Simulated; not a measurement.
**Phonon-limited resistivity of BaAgPt in the AlB2 type**

How good a conductor is BaAgPt in the AlB2 type when only phonons scatter, and how much computing does the answer need?

Calculated with an electronic-structure code; DFT PBE, scalar-relativistic, plane waves, PAW; PAW set soft_1.

The structure was built from a prototype and need not be the compound's stable phase.

### 1. The structure

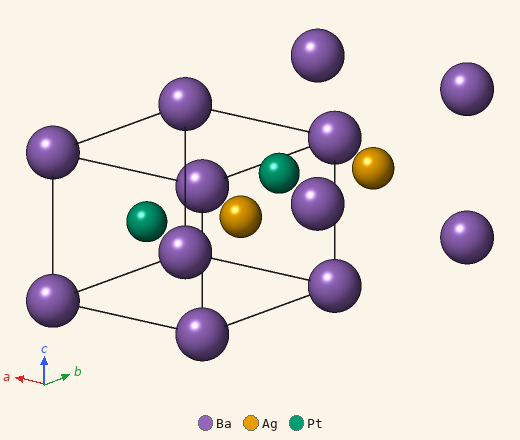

The cell as given, from a free direction (barium purple, silver orange, platinum teal). 1×2×1 cells are drawn. Some periodic images of atoms are drawn too.

### 2. Relaxation

Lattice constant and positions set the bands and the force constants, so the cell is relaxed first.

File input.yaml:

```yaml
crystal:
  lattice:
    - [4.71666, 0.0, 0.0]
    - [-2.35833, 4.08475, 0.0]
    - [0.0, 0.0, 4.95249]
  atoms:
    - { symbol: Ba, position: [0.0, 0.0, 0.0] }
    - { symbol: Ag, position: [0.33333333, 0.66666667, 0.5] }
    - { symbol: Pt, position: [0.66666667, 0.33333333, 0.5] }
kpoints:
  mp_grid: { grid: [9, 9, 6] }
hamiltonian:
  xc: pbe
  pseudopotentials: { kind: paw, paw: { folder: soft_1 } }
scf:
  occupations: { method: gaussian, width: 0.1 }
output:
  forces: true
  stress: true
  eigenvalues: true
relax:
  adjacent_minimum: "off"
  f_tol: 0.005
  max_steps: 80
  cell: { stress_tol: 0.05 }
```

On the command line:

```
$ dft run input.yaml --threads 4 --pin off --max-ram 12288MiB --backend cpu --events-out ev --progress --plain --runs-dir out
```

Numbers of over 12 decimals in the logs are rounded to 6 here.

The program printed:

```text
Engine: dft, x86_64-unknown-linux-gnu
Pseudopotentials: kind: paw
Pseudopotential: Ba, paw, valence charge 10, recommended cutoff 420 eV (normal), soft_1/Ba.paw
Pseudopotential: Ag, paw, valence charge 19, recommended cutoff 420 eV (normal), soft_1/Ag.paw
Pseudopotential: Pt, paw, valence charge 18, recommended cutoff 420 eV (normal), soft_1/Pt.paw
Functional definition: PBE
  parameter kappa = 0.804
  parameter beta = 0.066725
  exchange = pbe_x(kappa = kappa, mu = beta*pi^2/3)
  correlation = pbe_c(beta = beta)
Crystal: 3 atoms, lattice volume = 95.417 Å³
Basis set: ecut = 420 eV, 1883 PW (Γ), exchange–correlation on 64×64×72 points (8 copies of the dense FFT grid, shifted against one another)
Bands: 29, of which v1, the nominal top of the filled ones, is band 24 counted from 1 (23 counted from 0)
Symmetry: 12 space group operations
Space group: P-6m2 (ITA 187), of the structure as read, at distance tolerance 4.6e-5 Å
k-points: 48 of 486 (time reversal used)
Non-local potential: Ba, projectors of the file, l = 0: 3, l = 1: 2, l = 2: 2, l = 3: 2
Non-local potential: Ag, projectors of the file, l = 0: 3, l = 1: 2, l = 2: 2, l = 3: 1
Non-local potential: Pt, projectors of the file, l = 0: 3, l = 1: 2, l = 2: 2, l = 3: 1
PAW form: soft (Blöchl's): semilocal exchange-correlation on the pseudo side does not see the compensation charge
PAW one-centre angular grid: Ba, 194 points (default); XC on 64 Gauss nodes
PAW one-centre angular grid: Ag, 590 points (default); XC on 64 Gauss nodes
PAW one-centre angular grid: Pt, 590 points (default); XC on 64 Gauss nodes
Initial density: superposition of atomic densities (chi_scale 0.1, normalization cell, long waves kept (reshape's long-wave potential 0.00 eV rms))
Initial wavefunctions: pseudopotential atomic-orbital guess
Functional: x = pbe(κ = 0.804, μ = 0.219515), c = pbe(β = 0.066725)
SCF iter   1: F=—  HF=-26072.570742 eV  |F-HF|=—  |Δ(HF+E_count)|=         —  Δρ=1.74e-1  dr2=6.64e1  ethr=3.10e-3  ⟨swp⟩=9.5  Hψ=7633  notcnv=0
preconditioner: auto → Kerker (q_TF=auto, 2.425 Å⁻¹)  [metal: Δε(μ)=0.047 eV  Ē_g=6.785 eV  σ=0.100 eV  W_gap=0.25  n_scr=20 (ndim 8)  ℏωp=20.5 eV  f_vac=0.000  D(μ)=3.49/eV (n_scr^D=22)]
SCF iter   2: F=—  HF=-26067.541749 eV  |F-HF|=—  |Δ(HF+E_count)|=    5.03e0  Δρ=7.30e-2  dr2=1.19e1  ethr=3.10e-3  ⟨swp⟩=3.1  Hψ=3106  notcnv=0  defer=34
SCF iter   3: F=—  HF=-26066.332530 eV  |F-HF|=—  |Δ(HF+E_count)|=    1.21e0  Δρ=1.93e-2  dr2=1.00e0  ethr=3.10e-3  ⟨swp⟩=3.1  Hψ=2281  notcnv=0  defer=43
SCF iter   4: F=—  HF=-26066.199944 eV  |F-HF|=—  |Δ(HF+E_count)|=   1.33e-1  Δρ=6.53e-3  dr2=1.37e-1  ethr=2.13e-3  ⟨swp⟩=2.4  Hψ=1796  notcnv=0  defer=46
SCF iter   5: F=—  HF=-26066.173559 eV  |F-HF|=—  |Δ(HF+E_count)|=   2.64e-2  Δρ=2.29e-3  dr2=5.13e-3  ethr=2.92e-4  ⟨swp⟩=2.5  Hψ=2011  notcnv=0  defer=47
SCF iter   6: F=—  HF=-26066.173646 eV  |F-HF|=—  |Δ(HF+E_count)|=   8.74e-5  Δρ=5.32e-4  dr2=5.01e-4  ethr=1.09e-5  ⟨swp⟩=2.6  Hψ=2321  notcnv=0  defer=47
SCF iter   7: F=—  HF=-26066.173659 eV  |F-HF|=—  |Δ(HF+E_count)|=   1.25e-5  Δρ=1.69e-4  dr2=5.48e-5  ethr=1.07e-6  ⟨swp⟩=2.0  Hψ=1985  notcnv=0  defer=47
SCF iter   8: F=—  HF=-26066.173702 eV  |F-HF|=—  |Δ(HF+E_count)|=   4.39e-5  Δρ=9.00e-5  dr2=1.93e-5  ethr=1.17e-7  ⟨swp⟩=2.0  Hψ=2040  notcnv=0  defer=47
SCF iter   9: F=—  HF=-26066.173701 eV  |F-HF|=—  |Δ(HF+E_count)|=   1.28e-6  Δρ=4.37e-5  dr2=7.43e-6  ethr=4.12e-8  ⟨swp⟩=2.2  Hψ=2226  notcnv=0  defer=47
SCF iter  10: F=—  HF=-26066.173700 eV  |F-HF|=—  |Δ(HF+E_count)|=   1.49e-6  Δρ=1.08e-5  dr2=1.25e-7  ethr=1.58e-8  ⟨swp⟩=2.0  Hψ=1709  notcnv=0  defer=47
SCF iter  11: F=-26066.173700 eV  HF=-26066.173700 eV  |F-HF|=2.27e-8  |Δ(HF+E_count)|=   2.58e-8  Δρ=4.27e-6  dr2=3.24e-8  ethr=2.13e-10  ⟨swp⟩=11.8  Hψ=6758  notcnv=0
SCF 1 converged in 11 iterations: F = -26066.173700 eV  dr2 = 3.24e-8
  greatest PAW one-centre occupation: 1.001 electrons in one spin orbital (limit 2), on the Ag atom at site 1 (counted from 0), in its partial waves of l = 0
relax step   1: F+E_penalty+E_count = -26066.17369971 eV  Δ(F+E_penalty+E_count) = +0.000e0 eV  max|allowed force component| = 5.551e-17 eV/Å  Δτ_max = 0.0000 Å  P = -3.995 GPa  Ω = 95.417 Å³  (11 SCF iters, dr2 threshold 1.00e-7 eV, accepted)
Crystal: 3 atoms, lattice volume = 88.278 Å³
Basis set: ecut = 420 eV, 1701 PW (Γ), exchange–correlation on 64×64×72 points (8 copies of the dense FFT grid, shifted against one another)
Initial density: handed on by an earlier stage of this run
Initial wavefunctions: those handed on with the density
iter 1 solved again at ethr=4.24e-4 eV; its pass at ethr=3.10e-3 eV (dr2=1.99e-1 eV) is discarded
SCF iter   1: F=—  HF=-26066.380276 eV  |F-HF|=—  |Δ(HF+E_count)|=         —  Δρ=1.02e-2  dr2=2.01e-1  ethr=4.24e-4  ⟨swp⟩=1.0  Hψ=7737  notcnv=0
preconditioner: auto → Kerker (q_TF=auto, 2.456 Å⁻¹)  [metal: Δε(μ)=0.045 eV  Ē_g=7.889 eV  σ=0.100 eV  W_gap=0.25  n_scr=20 (ndim 8)  ℏωp=21.3 eV  f_vac=0.001  D(μ)=1.68/eV (n_scr^D=8)]
SCF iter   2: F=—  HF=-26066.346944 eV  |F-HF|=—  |Δ(HF+E_count)|=   3.33e-2  Δρ=3.20e-3  dr2=1.37e-2  ethr=4.24e-4  ⟨swp⟩=2.0  Hψ=1815  notcnv=0
preconditioner: auto → Resta (q_TF=auto, 2.456 Å⁻¹)  ε∞=8.1  [insulator: Δε(μ)=0.111 eV  Ē_g=7.988 eV  σ=0.100 eV  W_gap=0.54  n_scr=20 (ndim 8)  ℏωp=21.3 eV  f_vac=0.001  D(μ)=1.25/eV (n_scr^D=8)  ε∞_Penn≈8.1]
SCF iter   3: F=—  HF=-26066.344510 eV  |F-HF|=—  |Δ(HF+E_count)|=   2.43e-3  Δρ=1.75e-3  dr2=5.44e-3  ethr=2.91e-5  ⟨swp⟩=1.0  Hψ=1401  notcnv=0
SCF iter   4: F=—  HF=-26066.342801 eV  |F-HF|=—  |Δ(HF+E_count)|=   1.71e-3  Δρ=3.49e-4  dr2=1.63e-4  ethr=1.16e-5  ⟨swp⟩=2.5  Hψ=2321  notcnv=0
SCF iter   5: F=—  HF=-26066.342789 eV  |F-HF|=—  |Δ(HF+E_count)|=   1.14e-5  Δρ=1.85e-4  dr2=3.17e-5  ethr=3.46e-7  ⟨swp⟩=2.2  Hψ=2213  notcnv=0
SCF iter   6: F=—  HF=-26066.342784 eV  |F-HF|=—  |Δ(HF+E_count)|=   4.62e-6  Δρ=4.81e-5  dr2=3.02e-6  ethr=6.74e-8  ⟨swp⟩=2.0  Hψ=2192  notcnv=0
SCF iter   7: F=-26066.342785 eV  HF=-26066.342785 eV  |F-HF|=3.13e-8  |Δ(HF+E_count)|=   3.49e-7  Δρ=1.41e-5  dr2=2.27e-7  ethr=6.38e-10  ⟨swp⟩=4.9  Hψ=6697  notcnv=0
SCF 2 converged in 7 iterations: F = -26066.342785 eV  dr2 = 2.27e-7
relax step   2: F+E_penalty+E_count = -26066.34278482 eV  Δ(F+E_penalty+E_count) = -1.691e-1 eV  max|allowed force component| = 1.141e-16 eV/Å  Δτ_max = 0.0000 Å  P = -1.394 GPa  Ω = 88.278 Å³  energy of the carried Pulay correction = +1.519e-3 eV  (7 SCF iters, dr2 threshold 3.00e-7 eV, accepted)
Crystal: 3 atoms, lattice volume = 84.171 Å³
Basis set: ecut = 420 eV, 1653 PW (Γ), exchange–correlation on 64×64×72 points (8 copies of the dense FFT grid, shifted against one another)
iter 1 solved again at ethr=1.37e-4 eV; its pass at ethr=3.10e-3 eV (dr2=6.44e-2 eV) is discarded
SCF iter   1: F=—  HF=-26066.414002 eV  |F-HF|=—  |Δ(HF+E_count)|=         —  Δρ=6.01e-3  dr2=6.29e-2  ethr=1.37e-4  ⟨swp⟩=1.0  Hψ=7675  notcnv=0
preconditioner: auto → Kerker (q_TF=auto, 2.476 Å⁻¹)  [metal: Δε(μ)=0.093 eV  Ē_g=8.106 eV  σ=0.100 eV  W_gap=0.49  n_scr=20 (ndim 8)  ℏωp=21.8 eV  f_vac=0.000  D(μ)=1.37/eV (n_scr^D=8)]
SCF iter   2: F=—  HF=-26066.403505 eV  |F-HF|=—  |Δ(HF+E_count)|=   1.05e-2  Δρ=2.12e-3  dr2=5.62e-3  ethr=1.34e-4  ⟨swp⟩=2.0  Hψ=1644  notcnv=0
preconditioner: auto → Resta (q_TF=auto, 2.476 Å⁻¹)  ε∞=8.1  [insulator: Δε(μ)=0.098 eV  Ē_g=8.156 eV  σ=0.100 eV  W_gap=0.51  n_scr=20 (ndim 8)  ℏωp=21.8 eV  f_vac=0.000  D(μ)=1.29/eV (n_scr^D=8)  ε∞_Penn≈8.1]
SCF iter   3: F=—  HF=-26066.402457 eV  |F-HF|=—  |Δ(HF+E_count)|=   1.05e-3  Δρ=1.20e-3  dr2=1.99e-3  ethr=1.19e-5  ⟨swp⟩=1.2  Hψ=1413  notcnv=0
SCF iter   4: F=—  HF=-26066.401955 eV  |F-HF|=—  |Δ(HF+E_count)|=   5.02e-4  Δρ=4.59e-4  dr2=2.16e-4  ethr=4.22e-6  ⟨swp⟩=2.0  Hψ=2375  notcnv=0
SCF iter   5: F=—  HF=-26066.401937 eV  |F-HF|=—  |Δ(HF+E_count)|=   1.82e-5  Δρ=1.73e-4  dr2=2.56e-5  ethr=4.60e-7  ⟨swp⟩=2.0  Hψ=2416  notcnv=0
SCF iter   6: F=—  HF=-26066.401937 eV  |F-HF|=—  |Δ(HF+E_count)|=   3.41e-7  Δρ=4.01e-5  dr2=2.24e-6  ethr=5.44e-8  ⟨swp⟩=2.4  Hψ=2174  notcnv=0
SCF iter   7: F=-26066.401937 eV  HF=-26066.401937 eV  |F-HF|=2.45e-8  |Δ(HF+E_count)|=   1.82e-7  Δρ=7.66e-6  dr2=8.50e-8  ethr=6.38e-10  ⟨swp⟩=7.5  Hψ=6258  notcnv=0
SCF 3 converged in 7 iterations: F = -26066.401937 eV  dr2 = 8.50e-8
relax step   3: F+E_penalty+E_count = -26066.40193732 eV  Δ(F+E_penalty+E_count) = -5.915e-2 eV  max|allowed force component| = 6.476e-17 eV/Å  Δτ_max = 0.0000 Å  P = +0.177 GPa  Ω = 84.171 Å³  energy of the carried Pulay correction = +2.395e-3 eV  (7 SCF iters, dr2 threshold 3.00e-7 eV, accepted)
[...]
relax step   4: F+E_penalty+E_count = -26066.40889124 eV  Δ(F+E_penalty+E_count) = -6.954e-3 eV  max|allowed force component| = 9.869e-17 eV/Å  Δτ_max = 0.0000 Å  P = +0.067 GPa  Ω = 83.555 Å³  energy of the carried Pulay correction = +2.492e-3 eV  (7 SCF iters, dr2 threshold 3.00e-7 eV, accepted)
[...]
relax step   5: F+E_penalty+E_count = -26066.40889982 eV  Δ(F+E_penalty+E_count) = -8.579e-6 eV  max|allowed force component| = 9.252e-17 eV/Å  Δτ_max = 0.0000 Å  P = -0.004 GPa  Ω = 83.712 Å³  energy of the carried Pulay correction = +2.457e-3 eV  (6 SCF iters, dr2 threshold 2.44e-8 eV, accepted)
Basis set: ecut = 420 eV, 1617 PW (Γ), exchange–correlation on 64×64×60 points (8 copies of the dense FFT grid, shifted against one another)
Initial wavefunctions: pseudopotential atomic-orbital guess (no wavefunctions were taken with the density)
iter 1 solved again at ethr=1.67e-6 eV; its pass at ethr=3.10e-3 eV (dr2=7.84e-4 eV) is discarded
SCF iter   1: F=—  HF=-26066.406806 eV  |F-HF|=—  |Δ(HF+E_count)|=         —  Δρ=2.15e-4  dr2=5.93e-6  ethr=1.67e-6  ⟨swp⟩=3.2  Hψ=10029  notcnv=0
preconditioner: auto → Kerker (q_TF=auto, 2.478 Å⁻¹)  [metal: Δε(μ)=0.092 eV  Ē_g=8.188 eV  σ=0.100 eV  W_gap=0.46  n_scr=20 (ndim 8)  ℏωp=21.9 eV  f_vac=0.000  D(μ)=1.29/eV (n_scr^D=8)]
SCF iter   2: F=—  HF=-26066.406807 eV  |F-HF|=—  |Δ(HF+E_count)|=   1.63e-6  Δρ=1.10e-4  dr2=1.76e-6  ethr=1.26e-8  ⟨swp⟩=2.0  Hψ=2415  notcnv=0
SCF iter   3: F=—  HF=-26066.406835 eV  |F-HF|=—  |Δ(HF+E_count)|=   2.80e-5  Δρ=3.23e-5  dr2=1.24e-7  ethr=3.75e-9  ⟨swp⟩=2.3  Hψ=2144  notcnv=0
SCF iter   4: F=—  HF=-26066.406836 eV  |F-HF|=—  |Δ(HF+E_count)|=   3.66e-7  Δρ=2.73e-6  dr2=3.46e-9  ethr=2.64e-10  ⟨swp⟩=2.0  Hψ=2524  notcnv=0
SCF iter   5: F=—  HF=-26066.406836 eV  |F-HF|=—  |Δ(HF+E_count)|=   3.12e-9  Δρ=1.14e-6  dr2=1.54e-9  ethr=7.37e-12  ⟨swp⟩=2.0  Hψ=2469  notcnv=0
SCF iter   6: F=—  HF=-26066.406836 eV  |F-HF|=—  |Δ(HF+E_count)|=  1.86e-10  Δρ=3.16e-7  dr2=2.04e-10  ethr=3.28e-12  ⟨swp⟩=2.0  Hψ=1654  notcnv=0
SCF iter   7: F=—  HF=-26066.406836 eV  |F-HF|=—  |Δ(HF+E_count)|=  3.64e-12  Δρ=1.33e-7  dr2=4.30e-11  ethr=1.00e-12  ⟨swp⟩=6.4  Hψ=6344  notcnv=0
SCF iter   8: F=-26066.406836 eV  HF=-26066.406836 eV  |F-HF|=7.28e-12  |Δ(HF+E_count)|=  7.28e-12  Δρ=3.57e-8  dr2=2.17e-12  ethr=1.00e-12  ⟨swp⟩=5.1  Hψ=5477  notcnv=0
SCF 6 converged in 8 iterations: F = -26066.406836 eV  dr2 = 2.17e-12
relax step   6: F+E_penalty+E_count = -26066.40683572 eV  Δ(F+E_penalty+E_count) = +2.064e-3 eV  max|allowed force component| = 8.943e-17 eV/Å  Δτ_max = 0.0000 Å  P = -0.007 GPa  Ω = 83.712 Å³  stress off target by 2.52e-2 GPa  SCF on the basis re-selected at this cell (its energy is not comparable with the rows above)  (8 SCF iters)
basis re-selected at this cell: Δ(F+E_penalty+E_count) = +2.064e-3 eV, ΔP = -0.002 GPa vs the last step (what re-selecting the basis moved, of the pressure what is left beyond the Pulay correction that the steps carried, after the strain that the cell walked since its last selection, with what the two solves' SCF thresholds leave and, on support functions, any second-order correction that the steps lacked; it is no measure of the basis error at this ecutwfc). The dense FFT grid was sized anew with the basis: this SCF ran on 32×32×30 points, the steps before it on 32×32×36, so part of this shift can come from that change (see relax.cell in the input reference). [rest of the remark cut]
SCF converged after 8 iterations
Free energy (F): -26066.406836 eV
Harris-Foulkes:  -26066.406836 eV  (|F-HF|=7.28e-12)
Internal energy: -26066.400395 eV  (E = F + TS)
E sigma→0 (E₀):  -26066.403615 eV
Entropy (-TS):   -0.006441 eV (-2.147 meV/atom)
Fermi energy:    11.571798 eV
--- Per-component energies (eV) ---
  E_band       = -675.268329
  E_kinetic    = 1227.485180
  E_local      = -6042.804298  (includes V_loc(G=0)·N_el)
  E_nonlocal   = 329.479752
  E_hartree    = 2637.219139
  E_xc         = -589.248613
  E_vxc        = -600.119875  (∫ρ·V_xc dr)
  E_paw        = -18636.351356  (= ΣΔE_a)
  E_vpaw       = -863.748749  (= ΣTr[D̂ρ^β])
  E_aug_tail   = 0.001419  (compensation charges beyond the density's cutoff)
  E_ewald      = -4992.181617
  E_smearing   = -0.006441  (= −TS)
  E_closure    = 0.000000  (closes the sum)
  Σ components = -26066.406836   (vs F -26066.406836, Δ=0.00e0)
--- Forces (eV/Å), atoms counted from 1 ---
  atom   1  Ba     0.00000000    -0.00000000     0.00000000
  atom   2  Ag    -0.00000000     0.00000000    -0.00000000
  atom   3  Pt     0.00000000    -0.00000000     0.00000000
  max |Σ_I F_I| component: 9.25e-18 eV/Å
--- Stress (GPa, compression-positive) ---
        0.002550       0.000000       0.000000
        0.000000       0.002550      -0.000000
        0.000000      -0.000000      -0.025189
  P = ⅓ Tr σ = -0.0067 GPa (-0.067 kbar)
--- Band table (eV; the first three rows and the last of 48) ---
  k-point 0: bands = [... 20 lower, 9.4645, 9.8870, 9.8870, 13.4857, 13.4857, 13.9255, 15.3153, 16.4246, ... 1 higher]
  k-point 1: bands = [... 20 lower, 9.5899, 9.9110, 9.9110, 13.3286, 13.8080, 13.8080, 15.2022, 16.4924, ... 1 higher]
  k-point 2: bands = [... 20 lower, 9.8808, 9.9067, 9.9067, 11.6726, 14.6750, 14.6750, 16.0535, 16.0535, ... 1 higher]
  k-point 47: bands = [... 20 lower, 10.0404, 10.2394, 10.5979, 10.7682, 13.0217, 13.0740, 13.6241, 16.9583, ... 1 higher]
--- Relaxed structure (5 steps of the walk, 5 accepted, 1 SCFs on fresh bases) ---
  F+E_penalty+E_count = -26066.40683572 eV   max|allowed force component| = 8.943e-17 eV/Å   (the final SCF, on the basis selected at the relaxed cell)
  cell:  # Å, volume = 83.7115 Å³
    - [4.700306, 0.0, 0.0]
    - [-2.350153, 4.070584, 0.0]
    - [0.0, 0.0, 4.375244]
  atoms:
    - { symbol: Ba, position: [0, 0, 0.0] }
    - { symbol: Ag, position: [0.333333, 0.666667, 0.5] }
    - { symbol: Pt, position: [0.666667, 0.333333, 0.5] }
```

It took 20 s on 4 threads of Intel Xeon Platinum 8488C (Sapphire Rapids), shared host; peak memory 0.59 GiB.

The steps of the relaxation:

```tsv
step	energy less that of the first step (eV)	largest force component (eV/Å)	pressure (GPa)	volume (Å³)
1	0.0000	0.0000	-4.00	95.42
2	-0.1691	0.0000	-1.39	88.28
3	-0.2282	0.0000	0.18	84.17
4	-0.2352	0.0000	0.07	83.55
5	-0.2352	0.0000	0.00	83.71
6*	-0.2331	0.0000	-0.01	83.71
```

Relaxation steps marked * repeat the geometry before them on a plane-wave basis chosen anew for their cell, so energy and pressure can jump there.

Forces are held to the 12 operations that the run works with; a distortion that breaks them can't arise in this run.

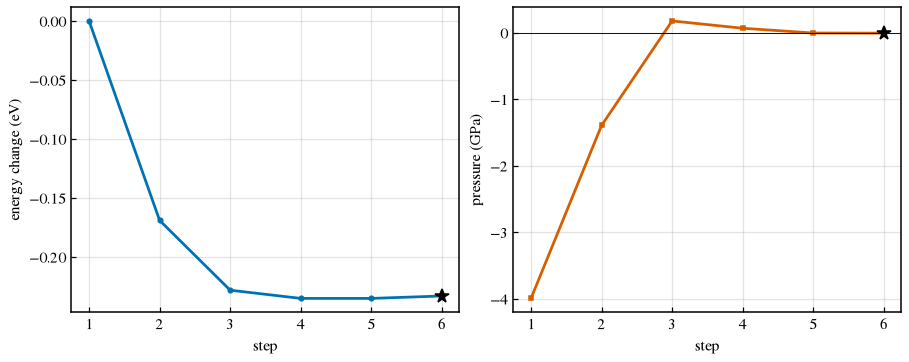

Energy and pressure along the relaxation. Stars mark steps on a basis chosen anew.

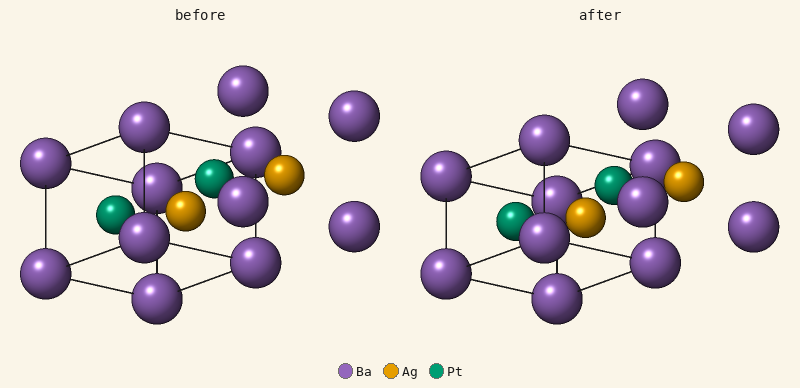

The structure before and after the relaxation, drawn at the same scale.

```tsv
conventional cell, symmetrised	before	after	change
a (Å)	4.717	4.700	-0.3 %
b (Å)	4.717	4.700	-0.3 %
c (Å)	4.952	4.375	-11.7 %
volume (Å³/atom)	31.81	27.90	-12.3 %
```

The relaxed structure:

```cif
data_structure
_symmetry_space_group_name_H-M 'P 1'
_symmetry_Int_Tables_number 1
_cell_length_a 4.7003
_cell_length_b 4.7003
_cell_length_c 4.3752
_cell_angle_alpha 90.000
_cell_angle_beta 90.000
_cell_angle_gamma 120.000
_cell_volume 83.71
loop_
_atom_site_label
_atom_site_type_symbol
_atom_site_fract_x
_atom_site_fract_y
_atom_site_fract_z
_atom_site_occupancy
Ba1 Ba 0.00000 0.00000 0.00000 1
Ag2 Ag 0.33333 0.66667 0.50000 1
Pt3 Pt 0.66667 0.33333 0.50000 1
```

Numbers from this step:

| Property | Result |
| --- | --- |
| pressure | -0.006697 GPa |
| volume per atom | 27.90 Å³/atom |
| metallic on mesh | yes |
| gap on the k-mesh | 0 eV |

The largest force is now zero by symmetry and the largest stress component 0.025 GPa.

### 3. Relaxation

The cell moved far, so the relaxation is started again from the new cell to confirm it.

input.yaml, the sections that differ from step 2:

```yaml
crystal:
  lattice:
    - [4.7003055853, 0.0, 0.0]
    - [-2.3501527927, 4.0705840425, 0.0]
    - [0.0, 0.0, 4.3752444218]
  atoms:
    - { symbol: Ba, position: [0.0, 0.0, 0.0] }
    - { symbol: Ag, position: [0.3333333333, 0.6666666667, 0.5] }
    - { symbol: Pt, position: [0.6666666667, 0.3333333333, 0.5] }
kpoints:
  mp_grid: { grid: [9, 9, 8] }
# hamiltonian, scf, output, relax: as in step 2
```

The program printed:

```text
[the first part of the log is left out]
  E_vxc        = -600.089822  (∫ρ·V_xc dr)
  E_paw        = -18636.303481  (= ΣΔE_a)
  E_vpaw       = -863.670256  (= ΣTr[D̂ρ^β])
  E_aug_tail   = 0.001428  (compensation charges beyond the density's cutoff)
  E_ewald      = -4980.331972
  E_smearing   = -0.006508  (= −TS)
  E_closure    = -0.000000  (closes the sum)
  Σ components = -26066.405799   (vs F -26066.405799, Δ=0.00e0)
[...]
--- Stress (GPa, compression-positive) ---
       -0.024026      -0.000000       0.000000
       -0.000000      -0.024026       0.000000
        0.000000       0.000000      -0.024272
  P = ⅓ Tr σ = -0.0241 GPa (-0.241 kbar)
--- Band table (eV; the first three rows and the last of 60) ---
[...]
--- Relaxed structure (3 steps of the walk, 3 accepted, 1 SCFs on fresh bases) ---
[...]
cell:  # Å, volume = 83.9378 Å³
    - [4.691111, 2.881108239711949e-11, 0.0]
    - [-2.345556, 4.062622, 0.0]
    - [0.0, 0.0, 4.404287]
  atoms:
    - { symbol: Ba, position: [0, 0, 0.0] }
    - { symbol: Ag, position: [0.333333, 0.666667, 0.500000] }
    - { symbol: Pt, position: [0.666667, 0.333333, 0.500000] }
```

The job ended after 14 s (4 threads; peak memory 0.58 GiB).

The steps of the relaxation:

```tsv
step	energy less that of the first step (eV)	largest force component (eV/Å)	pressure (GPa)	volume (Å³)
1	0.0000	0.0000	-0.02	83.71
2	-0.0005	0.0000	0.05	83.77
3	-0.0005	0.0000	-0.02	83.94
4	-0.0006	0.0000	-0.02	83.94
```

The log counts 1 steps on a newly chosen plane-wave basis, not all of them marked here; energy and pressure can jump at such steps.

```tsv
conventional cell, symmetrised	before	after	change
a (Å)	4.700	4.691	-0.2 %
b (Å)	4.700	4.691	-0.2 %
c (Å)	4.375	4.404	+0.7 %
volume (Å³/atom)	27.90	27.98	+0.3 %
```

The relaxed structure:

```xyz
3
Lattice="4.6911 0.0000 0.0000 -2.3456 4.0626 0.0000 0.0000 0.0000 4.4043" Properties=species:S:1:pos:R:3 pbc="T T T"
Ba    0.0000    0.0000    0.0000
Ag    0.0000    2.7084    2.2021
Pt    2.3456    1.3542    2.2021
```

Numbers from this step:

| Quantity | Value |
| --- | --- |
| pressure | -0.02411 GPa |
| volume per atom | 27.98 Å³/atom |

The largest force is now zero by symmetry and the largest stress component 0.024 GPa.

(Continued in part 2 of 3.)

[Logs are printed without paths, hosts, clocks, repeated set-up lines and the standing remarks that a program may print on its own settings, such as how far it seeks lower states.]

[Hosts, paths, dates, database ids (printed as entryN), source tags and the programs' standing remarks are cut or masked in the printed files.]
